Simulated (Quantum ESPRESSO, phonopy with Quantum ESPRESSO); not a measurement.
# TlOs (Pm-3m): linear response and finite displacements, part 2 of 4

Wanted: force constants of TlOs (Pm-3m) by two methods.

Quantum ESPRESSO 7.5; DFT LDA, scalar-relativistic, plane waves, JTH PAW pseudopotentials.

So far. Step 4 (Relaxation): Little changed from the start: no atom moved by 0.005 Å and no cell edge by 0.1 %. Step 5 (Self-consistent run for the response): The cell stands at -0.12 GPa, close enough for phonons. The relaxed cell has a = 3.240 Å (conventional setting).

The structure was built from a prototype and need not be the compound's stable phase.

## Step 6: Linear response on the mesh

Linear response treats each wavevector in the unit cell, with no supercell; the 2×2×2 mesh fixes the range of the force constants to be had.

ph.in

```
phonons
 &inputph
    prefix='x',
    outdir='./tmp',
    fildyn='x.dyn',
    tr2_ph=1.0d-18,
    alpha_mix(1)=0.4,
    nmix_ph=8,
    ldisp=.true.,
    nq1=2,
    nq2=2,
    nq3=2,
 /
```

Started as:

```
$ OMP_NUM_THREADS=1 mpirun -n 4 ph.x -nk 4 -in ph.in > ph.out
```

The log of the run:

```text
[banners, grids, parts of the stress and lines that vanish by symmetry left out]
[banner, memory and clock lines left out]
Program PHONON v.7.5

     ./tmp/x.save/

     file Os.upf: wavefunction(s)  6S 0S 0P 0P 5D 0D renormalized
     file Tl.upf: wavefunction(s)  0S 6P 0P 5D 0D renormalized

     IMPORTANT: XC functional enforced from input :
     Exchange-correlation= PW
                           (   1   4   0   0   0   0   0)
     Any further DFT definition will be discarded
     Please, verify this is what you really want

     G-vector sticks info

     Reading collected, re-writing distributed wavefunctions in ./tmp/

     Dynamical matrices for ( 2, 2, 2)  uniform grid of q-points
     (   4 q-points):
       N         xq(1)         xq(2)         xq(3)
       1   0.000000000   0.000000000   0.000000000
       2   0.000000000   0.000000000  -0.500000000
       3   0.000000000  -0.500000000  -0.500000000
       4  -0.500000000  -0.500000000  -0.500000000

     Number and degeneracy of irreps per q-point
       N         xq(1)         xq(2)         xq(3)   N irreps
       1   0.000000000   0.000000000   0.000000000       2
        3   3
       2   0.000000000   0.000000000  -0.500000000       4
        1   2   1   2
       3   0.000000000  -0.500000000  -0.500000000       4
        1   1   2   2
       4  -0.500000000  -0.500000000  -0.500000000       2
        3   3

     Calculation of q =    0.0000000   0.0000000   0.0000000

     phonons

     bravais-lattice index     =            1
     lattice parameter (alat)  =       6.1236  a.u.
     unit-cell volume          =     229.6201 (a.u.)^3
     number of atoms/cell      =            2
     number of atomic types    =            2
     kinetic-energy cut-off    =      40.0000  Ry
     charge density cut-off    =     200.0000  Ry
     convergence threshold     =      1.0E-18
     beta                      =       0.4000
     number of iterations used =            8
     Exchange-correlation= PW
                           (   1   4   0   0   0   0   0)

     celldm(1)=    6.12355  celldm(2)=    0.00000  celldm(3)=    0.00000
     celldm(4)=    0.00000  celldm(5)=    0.00000  celldm(6)=    0.00000

     crystal axes: (cart. coord. in units of alat)
               a(1) = (  1.0000  0.0000  0.0000 )
               a(2) = (  0.0000  1.0000  0.0000 )
               a(3) = (  0.0000  0.0000  1.0000 )

     reciprocal axes: (cart. coord. in units 2 pi/alat)
               b(1) = (  1.0000  0.0000  0.0000 )
               b(2) = (  0.0000  1.0000  0.0000 )
               b(3) = (  0.0000  0.0000  1.0000 )

     Atoms inside the unit cell:

     Cartesian axes

     site n.  atom      mass           positions (alat units)
        1  Os    190.2300   tau(    1) = (    0.00000    0.00000    0.00000  )
        2  Tl    204.3800   tau(    2) = (    0.50000    0.50000    0.50000  )

     Computing dynamical matrix for
                    q = (   0.0000000   0.0000000   0.0000000 )

     49 Sym.Ops. (with q -> -q+G )

     G cutoff =  189.9664  (  11019 G-vectors)     FFT grid: ( 27, 27, 27)
     G cutoff =  151.9732  (   7809 G-vectors)  smooth grid: ( 25, 25, 25)

     number of k points=    56  Marzari-Vanderbilt smearing, width (Ry)=  0.0200

     PseudoPot. # 1 for Os read from file:
     ./pseudo/Os.upf
     Pseudo is Projector augmented-wave + core cor, Zval =  8.0
     Shape of augmentation charge: SINC**2
     Using radial grid of 1124 points,  6 beta functions with:
                l(1) =   0
                l(2) =   0
                l(3) =   1
                l(4) =   1
                l(5) =   2
                l(6) =   2
     Q(r) pseudized with 0 coefficients

     PseudoPot. # 2 for Tl read from file:
     ./pseudo/Tl.upf
     Pseudo is Projector augmented-wave + core cor, Zval = 13.0
     Shape of augmentation charge: BESSEL
     Using radial grid of 1129 points,  6 beta functions with:
                l(1) =   0
                l(2) =   0
                l(3) =   1
                l(4) =   1
                l(5) =   2
                l(6) =   2
     Q(r) pseudized with 0 coefficients

     Mode symmetry, O_h (m-3m)  point group:

     Atomic displacements:
     There are    2 irreducible representations

     Representation     1      3 modes -  To be done

     Representation     2      3 modes -  To be done

     Alpha used in Ewald sum =   1.9000

     Representation #   1 modes #   1   2   3

     Self-consistent Calculation
      iter #   1   av.it.:   9.6
      thresh= 1.000E-02 alpha_mix =  0.400 |ddv_scf|^2 =  1.102E-05
      iter #   2   av.it.:  14.0
      thresh= 3.320E-04 alpha_mix =  0.400 |ddv_scf|^2 =  3.985E-07
      iter #   3   av.it.:  14.0
      thresh= 6.313E-05 alpha_mix =  0.400 |ddv_scf|^2 =  6.780E-08
      iter #   4   av.it.:  14.0
      thresh= 2.604E-05 alpha_mix =  0.400 |ddv_scf|^2 =  1.386E-08
      iter #   5   av.it.:  13.4
      thresh= 1.177E-05 alpha_mix =  0.400 |ddv_scf|^2 =  3.052E-11
      iter #   6   av.it.:  14.2
      thresh= 5.525E-07 alpha_mix =  0.400 |ddv_scf|^2 =  5.891E-12
      iter #   7   av.it.:  14.3
      thresh= 2.427E-07 alpha_mix =  0.400 |ddv_scf|^2 =  2.869E-14
      iter #   8   av.it.:  14.9
      thresh= 1.694E-08 alpha_mix =  0.400 |ddv_scf|^2 =  5.285E-17
      iter #   9   av.it.:  14.8
      thresh= 7.270E-10 alpha_mix =  0.400 |ddv_scf|^2 =  4.148E-18
      iter #  10   av.it.:  14.0
      thresh= 2.037E-10 alpha_mix =  0.400 |ddv_scf|^2 =  9.883E-21

     End of self-consistent calculation

     Convergence has been achieved

     Representation #   2 modes #   4   5   6

     Self-consistent Calculation
      iter #   1   av.it.:   7.8
      thresh= 1.000E-02 alpha_mix =  0.400 |ddv_scf|^2 =  1.012E-06
      iter #   2   av.it.:  13.9
      thresh= 1.006E-04 alpha_mix =  0.400 |ddv_scf|^2 =  5.077E-08
      iter #   3   av.it.:  14.1
      thresh= 2.253E-05 alpha_mix =  0.400 |ddv_scf|^2 =  1.445E-09
      iter #   4   av.it.:  14.8
      thresh= 3.801E-06 alpha_mix =  0.400 |ddv_scf|^2 =  3.086E-11
[...]
End of self-consistent calculation

     Convergence has been achieved

     Number of q in the star =    1
     List of q in the star:
          1   0.000000000   0.000000000   0.000000000

     Diagonalizing the dynamical matrix

     q = (    0.000000000   0.000000000   0.000000000 )

 **************************************************************************
     freq (    1) =      -0.007120 [THz] =      -0.237482 [cm-1]
     freq (    2) =      -0.007120 [THz] =      -0.237482 [cm-1]
     freq (    3) =      -0.007120 [THz] =      -0.237482 [cm-1]
     freq (    4) =       4.641398 [THz] =     154.820381 [cm-1]
     freq (    5) =       4.641398 [THz] =     154.820381 [cm-1]
     freq (    6) =       4.641398 [THz] =     154.820381 [cm-1]
 **************************************************************************

     Mode symmetry, O_h (m-3m)  point group:

     freq (   1-   3) =         -0.2  [cm-1]   --> T_1u G_15  G_4- I
     freq (   4-   6) =        154.8  [cm-1]   --> T_1u G_15  G_4- I

     Calculation of q =    0.0000000   0.0000000  -0.5000000
     [... set-up and bands at k+q left out ...]

     Mode symmetry, D_4h(4/mmm) point group:

     Atomic displacements:
     There are    4 irreducible representations

     Representation     1      1 modes -  To be done

     Representation     2      2 modes -  To be done

     Representation     3      1 modes -  To be done

     Representation     4      2 modes -  To be done

     Message from routine init_vloc:
     Interpolation table for Vloc re-allocated

     Alpha used in Ewald sum =   1.9000

     Representation #   1 mode #   1

     Self-consistent Calculation

[...]
End of self-consistent calculation

     Convergence has been achieved

     Representation #   2 modes #   2   3

     Self-consistent Calculation

[...]
End of self-consistent calculation

     Convergence has been achieved

     Representation #   3 mode #   4

     Self-consistent Calculation

[...]
End of self-consistent calculation

     Convergence has been achieved

     Representation #   4 modes #   5   6

     Self-consistent Calculation

[...]
End of self-consistent calculation

     Convergence has been achieved

     Number of q in the star =    3
     List of q in the star:
          1   0.000000000   0.000000000  -0.500000000
          2   0.000000000  -0.500000000   0.000000000
          3  -0.500000000   0.000000000   0.000000000

     Diagonalizing the dynamical matrix

     q = (    0.000000000   0.000000000  -0.500000000 )

 **************************************************************************
     freq (    1) =       1.094997 [THz] =      36.525158 [cm-1]
     freq (    2) =       1.094997 [THz] =      36.525158 [cm-1]
     freq (    3) =       3.200493 [THz] =     106.756939 [cm-1]
     freq (    4) =       3.200493 [THz] =     106.756939 [cm-1]
     freq (    5) =       3.219408 [THz] =     107.387903 [cm-1]
     freq (    6) =       4.646289 [THz] =     154.983525 [cm-1]
 **************************************************************************

     Mode symmetry, D_4h(4/mmm) point group:

     freq (   1-   2) =         36.5  [cm-1]   --> E_u  X_5' M_5'
     freq (   3-   4) =        106.8  [cm-1]   --> E_g  X_5  M_5
     freq (   5-   5) =        107.4  [cm-1]   --> A_2u X_4' M_4'
     freq (   6-   6) =        155.0  [cm-1]   --> A_1g X_1  M_1

     Calculation of q =    0.0000000  -0.5000000  -0.5000000
     [... set-up and bands at k+q left out ...]

     Mode symmetry, D_4h(4/mmm) point group:

     Atomic displacements:
     There are    4 irreducible representations

     Representation     1      1 modes -  To be done

     Representation     2      1 modes -  To be done

     Representation     3      2 modes -  To be done

     Representation     4      2 modes -  To be done

     Alpha used in Ewald sum =   1.9000

     Representation #   1 mode #   1

     Self-consistent Calculation

[...]
End of self-consistent calculation

     Convergence has been achieved

     Representation #   2 mode #   2

     Self-consistent Calculation

[...]
End of self-consistent calculation

     Convergence has been achieved

     Representation #   3 modes #   3   4

     Self-consistent Calculation

[...]
End of self-consistent calculation

     Convergence has been achieved

     Representation #   4 modes #   5   6

     Self-consistent Calculation

[...]
End of self-consistent calculation

     Convergence has been achieved

     Number of q in the star =    3
     List of q in the star:
          1   0.000000000  -0.500000000  -0.500000000
          2  -0.500000000  -0.500000000   0.000000000
          3  -0.500000000   0.000000000  -0.500000000

     Diagonalizing the dynamical matrix

     q = (    0.000000000  -0.500000000  -0.500000000 )

 **************************************************************************
     freq (    1) =       0.192760 [THz] =       6.429779 [cm-1]
     freq (    2) =       0.192760 [THz] =       6.429779 [cm-1]
     freq (    3) =       2.397052 [THz] =      79.957050 [cm-1]
     freq (    4) =       2.950090 [THz] =      98.404418 [cm-1]
     freq (    5) =       5.269319 [THz] =     175.765568 [cm-1]
     freq (    6) =       5.269319 [THz] =     175.765568 [cm-1]
 **************************************************************************

     Mode symmetry, D_4h(4/mmm) point group:

     freq (   1-   2) =          6.4  [cm-1]   --> E_u  X_5' M_5'
     freq (   3-   3) =         80.0  [cm-1]   --> A_2u X_4' M_4'
     freq (   4-   4) =         98.4  [cm-1]   --> B_1u X_2' M_2'
     freq (   5-   6) =        175.8  [cm-1]   --> E_u  X_5' M_5'

     Calculation of q =   -0.5000000  -0.5000000  -0.5000000
     [... set-up and bands at k+q left out ...]

     Mode symmetry, O_h (m-3m)  point group:

     Atomic displacements:
     There are    2 irreducible representations

     Representation     1      3 modes -  To be done

     Representation     2      3 modes -  To be done

     Alpha used in Ewald sum =   1.9000

     Representation #   1 modes #   1   2   3

     Self-consistent Calculation

[...]
End of self-consistent calculation

     Convergence has been achieved

     Representation #   2 modes #   4   5   6

     Self-consistent Calculation

[...]
iter #   2   av.it.:  11.8
      thresh= 1.984E-04 alpha_mix =  0.400 |ddv_scf|^2 =  3.112E-08

      iter #   3   av.it.:  13.0
      thresh= 1.764E-05 alpha_mix =  0.400 |ddv_scf|^2 =  3.685E-10

      iter #   4   av.it.:  13.9
      thresh= 1.920E-06 alpha_mix =  0.400 |ddv_scf|^2 =  4.041E-12

      iter #   5   av.it.:  12.0
      thresh= 2.010E-07 alpha_mix =  0.400 |ddv_scf|^2 =  8.379E-13

      iter #   6   av.it.:  13.1
      thresh= 9.154E-08 alpha_mix =  0.400 |ddv_scf|^2 =  7.282E-16

      iter #   7   av.it.:  14.0
      thresh= 2.699E-09 alpha_mix =  0.400 |ddv_scf|^2 =  3.330E-17

      iter #   8   av.it.:  13.1
      thresh= 5.771E-10 alpha_mix =  0.400 |ddv_scf|^2 =  5.365E-19

     End of self-consistent calculation

     Convergence has been achieved

     Number of q in the star =    1
     List of q in the star:
          1  -0.500000000  -0.500000000  -0.500000000

     Diagonalizing the dynamical matrix

     q = (   -0.500000000  -0.500000000  -0.500000000 )

 **************************************************************************
     freq (    1) =      -0.835438 [THz] =     -27.867200 [cm-1]
     freq (    2) =      -0.835438 [THz] =     -27.867200 [cm-1]
     freq (    3) =      -0.835438 [THz] =     -27.867200 [cm-1]
     freq (    4) =       4.332686 [THz] =     144.522862 [cm-1]
     freq (    5) =       4.332686 [THz] =     144.522862 [cm-1]
     freq (    6) =       4.332686 [THz] =     144.522862 [cm-1]
 **************************************************************************

     Mode symmetry, O_h (m-3m)  point group:

     freq (   1-   3) =        -27.9  [cm-1]   --> T_1u G_15  G_4-
     freq (   4-   6) =        144.5  [cm-1]   --> T_2g G_25' G_5+


[key lines of the parts left out:]
the Fermi energy is    16.0377 ev
```

The job ended after 4.9 min (4 MPI ranks of Arm Neoverse V2, shared host).

This step gave:

- largest acoustic frequency at the zone centre before the sum rule: -0.24 cm⁻¹
- highest optical zone-centre mode (no LO-TO term): 154.8 cm⁻¹
- lowest optical zone-centre mode: 154.8 cm⁻¹
- lowest mode on the q mesh (acoustic ones at the zone centre apart): -27.87 cm⁻¹

Frequencies (cm⁻¹) at each irreducible wavevector; negative means imaginary. Frequencies by wavevector:

| q (fractions) | star | mode 1 | mode 2 | mode 3 | mode 4 | mode 5 | mode 6 |
| --- | --- | --- | --- | --- | --- | --- | --- |
| 0 0 0 | 1 | -0.24 | -0.24 | -0.24 | 154.8 | 154.8 | 154.8 |
| 0 0 -0.5 | 3 | 36.53 | 36.53 | 106.8 | 106.8 | 107.4 | 155 |
| 0 -0.5 -0.5 | 3 | 6.43 | 6.43 | 79.96 | 98.4 | 175.8 | 175.8 |
| -0.5 -0.5 -0.5 | 1 | -27.87 | -27.87 | -27.87 | 144.5 | 144.5 | 144.5 |

The acoustic modes at Γ come out as far as 0.2 cm⁻¹ from zero, where they should vanish, a small numerical error.

## Step 7: Fourier transform to real space

The dynamical matrices of the mesh are Fourier-transformed to force constants in real space.

q2r.in

```
 &input
    fildyn='x.dyn',
    zasr='simple',
    flfrc='x.fc',
 /
```

Started as:

```
$ q2r.x < q2r.in > q2r.out
```

The log of the run:

```text
[banners, grids, parts of the stress and lines that vanish by symmetry left out]
[banner, memory and clock lines left out]
Program Q2R v.7.5

  reading grid info from file x.dyn0

  reading force constants from file x.dyn1
  Dielectric Tensor not found
  nqs=            1
 q=   0.00000000  0.00000000  0.00000000
  reading force constants from file x.dyn2
  nqs=            3
 q=   0.00000000  0.00000000 -0.50000000
[...]
reading force constants from file x.dyn3
  nqs=            3
[...]
q=  -0.50000000  0.00000000 -0.50000000
  reading force constants from file x.dyn4
  nqs=            1
 q=  -0.50000000 -0.50000000 -0.50000000

      q-space grid ok, #points =    8

      fft-check success (sum of imaginary terms < 10^-12)
```

Wall time 0.47 s (1 thread).

## Step 8: Interpolated phonon bands

From the force constants any wavevector is cheap; points of the mesh come back as solved, but for the sum rule and, in polar crystals, the LO-TO term at Γ; the rest is interpolation.

matdyn.in

```
 &input
    asr='simple',
    flfrc='x.fc',
    flfrq='x.freq',
    flvec='x.modes',
    q_in_band_form=.true.,
    q_in_cryst_coord=.true.,
 /
8
  0.0000000   0.0000000   0.0000000  12  ! GAMMA
  0.0000000   0.5000000   0.0000000  12  ! X
  0.5000000   0.5000000   0.0000000  12  ! M
  0.0000000   0.0000000   0.0000000  12  ! GAMMA
  0.5000000   0.5000000   0.5000000  12  ! R
  0.0000000   0.5000000   0.0000000   1  ! X
  0.5000000   0.5000000   0.5000000  12  ! R
  0.5000000   0.5000000   0.0000000   1  ! M
```

Started as:

```
$ matdyn.x -in matdyn.in > matdyn.out
```

The log of the run:

```text
[banner, memory and clock lines left out]
Program MATDYN v.7.5

 mass for atomic type   1 not given; uses mass from file x.fc
 mass for atomic type   2 not given; uses mass from file x.fc
     Message from routine matdyn:
     Z* not found in file x.fc, TO-LO splitting at q=0 will be absent!
     Message from routine matdyn:
     Z* not found in file x.fc, TO-LO splitting at q=0 will be absent!

Note: The following floating-point exceptions are signalling: IEEE_UNDERFLOW_FLAG
```

It took 0.47 s on 1 thread.

Numbers from this step:

| Item | Value |
| --- | --- |
| lowest frequency on the path | -34.22 cm⁻¹ |

Matdyn.x, sum rule simple. Phonon branches along the path, in cm⁻¹:

| point | branch 1 | branch 2 | branch 3 | branch 4 | branch 5 | branch 6 |
| --- | --- | --- | --- | --- | --- | --- |
| Γ | 0 | 0 | 0 | 155 | 155 | 155 |
| X | 36 | 36 | 107 | 107 | 107 | 155 |
| M | 6 | 6 | 80 | 98 | 176 | 176 |
| Γ | 0 | 0 | 0 | 155 | 155 | 155 |
| R | -28 | -28 | -28 | 144 | 144 | 144 |
| X | 36 | 36 | 107 | 107 | 107 | 155 |
| jump to R | -28 | -28 | -28 | 144 | 144 | 144 |
| M | 6 | 6 | 80 | 98 | 176 | 176 |

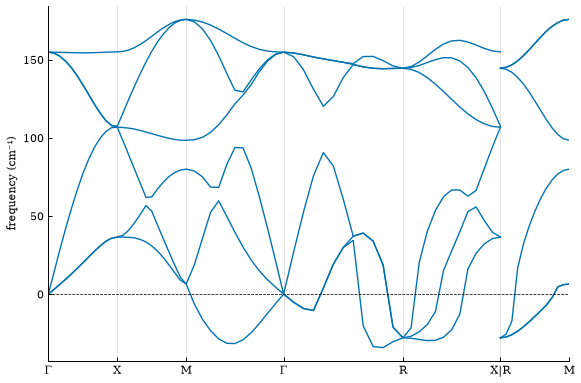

Phonon branches along the path.

Lowest modes at the softest wavevector of the mesh; phase exp(i q.(R + tau)). Modes at q = (0.500, 0.500, 0.500), with each element's share of the kinetic energy (negative means imaginary):

| mode | frequency (cm⁻¹) | Os % | Tl % |
| --- | --- | --- | --- |
| 1 | -27.9 | 100 | 0 |
| 2 | -27.9 | 100 | 0 |
| 3 | -27.9 | 100 | 0 |
| 4 | 144.5 | 0 | 100 |
| 5 | 144.5 | 0 | 100 |
| 6 | 144.5 | 0 | 100 |

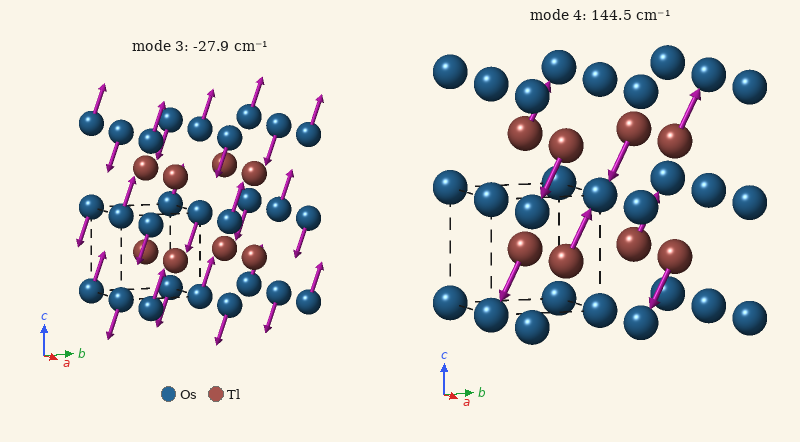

Displacement patterns of modes 3 and 4 at q = (0.500, 0.500, 0.500); arrows are exaggerated. 2×2×2 cells are drawn. Some periodic images of atoms are drawn too.

Force constants by pair (phonopy on the run's constants); pairs near half the supercell's span include their periodic images. Pair force constants, by row:

| atom | neighbour | distance (Å) | third of the trace (eV/Å²) | along the pair's line (eV/Å²) |
| --- | --- | --- | --- | --- |
| Os1 | itself | 0 | 4.712 | – |
| Os1 | Tl | 2.806 | -1.086 | -3.752 |
| Os1 | Os | 3.24 | 0.7499 | -0.9559 |
| Os1 | Os | 4.583 | -0.2137 | -0.5498 |
| Os1 | Os | 5.613 | 2.364 | 2.364 |
| Tl2 | itself | 0 | 12.13 | – |
| Tl2 | Os | 2.806 | -1.086 | -3.752 |
| Tl2 | Tl | 3.24 | -0.9734 | -3.861 |
| Tl2 | Tl | 4.583 | 0.0191 | -0.1185 |
| Tl2 | Tl | 5.613 | -0.5867 | -0.5867 |

Mode patterns, pair constants, displacements and means over the zone were worked out by phonopy from the force constants of q2r.x.

The path dips to 34i cm⁻¹.

(Continued in part 3 of 4.)

[Host names and launcher messages were left out of these logs when they were recorded.]

[Logs are printed without paths, hosts, clocks, repeated set-up lines and the standing remarks that a program may print on its own settings, such as how far it seeks lower states.]

[Hosts, paths, dates, database ids (printed as entryN), source tags and the programs' standing remarks are cut or masked in the printed files.]
